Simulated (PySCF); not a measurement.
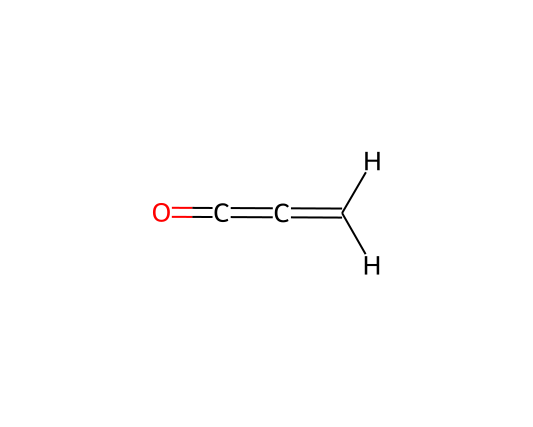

The geometry was computed by an optimisation with GFN2-xTB. No frequency run is at hand to confirm it as a minimum. Method: CAM-B3LYP/def2-SVPD, gas phase (PySCF 2.14.0). Excitations: vertical, linear response.

Question: What is the LUMO energy (Kohn–Sham orbital)?

Answer: −1.78 eV.

Question: What is the HOMO energy (Kohn–Sham orbital)?

Answer: −8.14 eV.

Question: Estimate the brightest of the 8 lowest singlets.

Answer: 8.39 eV.

Question: What is the mean static polarisability?

Answer: 42.0 bohr³.

Run time: the TDDFT CAM-B3LYP/def2-SVPD run behind this (6 atoms in its input) took 4.1 s on one thread (processor not recorded).
